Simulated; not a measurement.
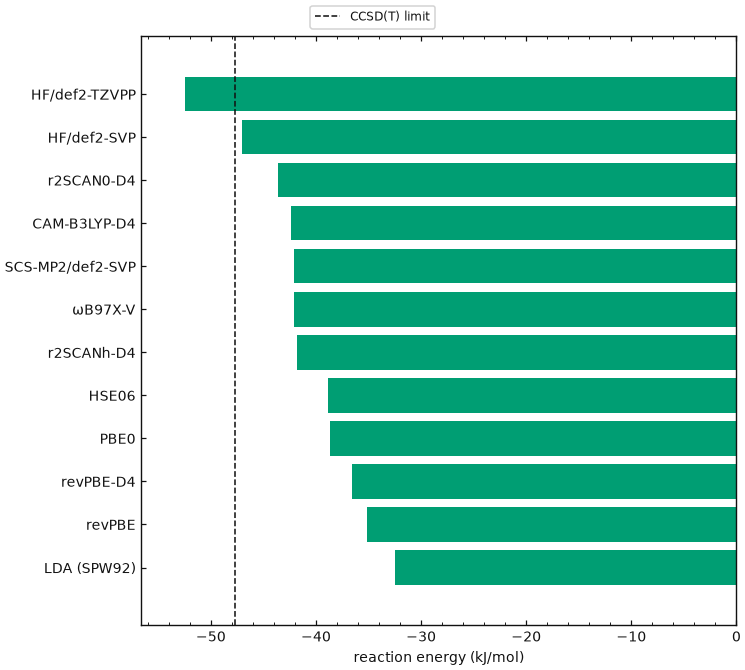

Electronic reaction energy of AlSi₂N₂H₉ ([NH2][Al]([NH2])[SiH2][SiH3]) + H₂Te ([TeH2]) → Si₂H₆Te ([SiH3][SiH2][TeH]) + AlN₂H₅ ([NH2][AlH][NH2]) (SMILES in brackets) at several levels (functionals in def2-TZVPP unless a basis is named), isolated molecules at PBE0-D4 triple-zeta geometries, minima by their frequencies, no zero-point or thermal terms. The line is frozen-core CCSD(T) at the basis limit (MP2 extrapolated from triple and quadruple zeta, plus CCSD(T) less MP2 in a smaller set). No dispersion term is added to HSE06, PBE0 and revPBE. The distance of HF/def2-SVP and SCS-MP2/def2-SVP to the limit includes basis error. Core potentials past Kr. The limit lies 8.9 kJ/mol from CCSD(T)/def2-TZVPP, so the line itself is uncertain by a part of that.

What range do the values span, the line included?

Answer. From −52.4 kJ/mol (HF/def2-TZVPP) to −32.5 kJ/mol (LDA (SPW92)).

Give the values.

Answer.
```csv
level,kJ/mol,less CCSD(T) limit
HF/def2-TZVPP,−52.4,−4.8
HF/def2-SVP,−47.0,0.6
r2SCAN0-D4,−43.6,4.1
CAM-B3LYP-D4,−42.3,5.3
SCS-MP2/def2-SVP,−42.1,5.6
ωB97X-V,−42.1,5.6
r2SCANh-D4,−41.8,5.9
HSE06,−38.9,8.8
PBE0,−38.6,9.1
revPBE-D4,−36.5,11.1
revPBE,−35.2,12.5
LDA (SPW92),−32.5,15.2
CCSD(T) limit,−47.7,0.0
```

Known limits of this run: outer-core shells are correlated without core-valence functions, which makes the correlated values less sure; spin-orbit coupling is left out, and with Te it can shift these values; one conformer of each flexible molecule.
